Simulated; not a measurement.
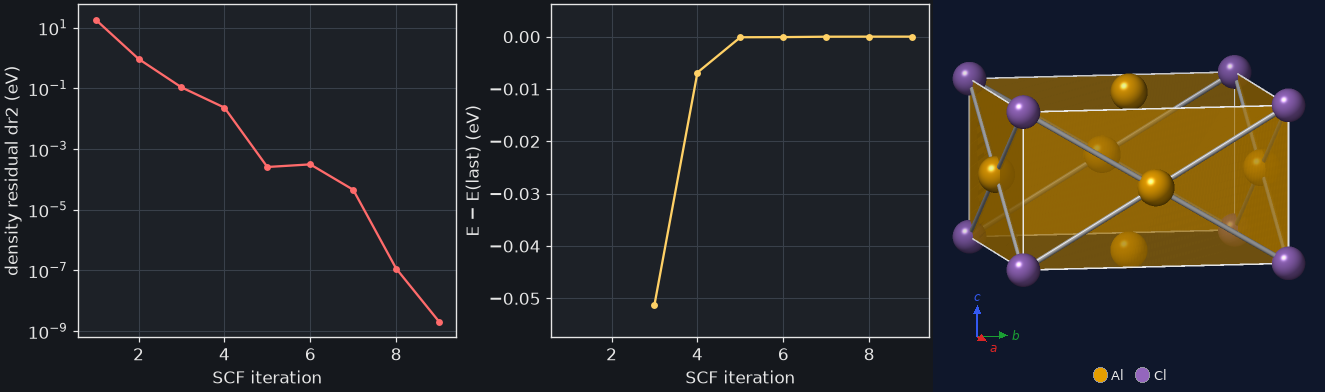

Beside the plot: the structure in its conventional cell.

The plot shows the SCF iterations of a calculation: density residual dr2, Harris–Foulkes energy less its last value. The first two energies lie far off the scale and aren't drawn.

Al3Cl (4 atoms in the cell), run with an electronic-structure code.

```
crystal:
  lattice:
    - [5.0199378488, 0.0, 0.0]
    - [0.0, 5.0199378488, 0.0]
    - [0.0, 0.0, 2.9551581703]
  atoms:
    - { symbol: Al, position: [0.0, 0.5, 0.5] }
    - { symbol: Al, position: [0.5, 0.0, 0.5] }
    - { symbol: Al, position: [0.5, 0.5, 0.0] }
    - { symbol: Cl, position: [0.0, 0.0, 0.0] }
basis:
  ecutwfc: 420
kpoints:
  mp_grid: { grid: [10, 10, 16] }
hamiltonian:
  xc: pbe
  hubbard: { sites: [{ species: Al, l: p, u_eff: -5.0 }] }
scf:
  occupations: { method: gaussian, width: 0.1 }
  max_iter: 100
output:
  forces: true
  eigenvalues: true
  stress: true
```

Launched with:
```bash
dft run input.yaml --threads 1 --pin off --max-ram 2560MiB --backend cpu --events-out ev --progress --plain --runs-dir out
```

Q: How did this run end?

A: It converged, after 9 iterations. The residual falls almost steadily, with no more than small rises or pauses.

Q: Read the residual at the first and at the last step drawn.

A: It starts near 20 and ends near 2 × 10⁻⁹ eV.

Q: Is anything amiss with this input?

A: The input holds a fault (an enormous or negative U). The SCF closed all the same, which doesn't make the results meaningful for the real system.

Cost: the run behind this (4 atoms in its input) took 12 s of wall time on one thread of Arm Neoverse V2, with a peak memory of 0.54 GiB. The host was shared, and the program was a development build.
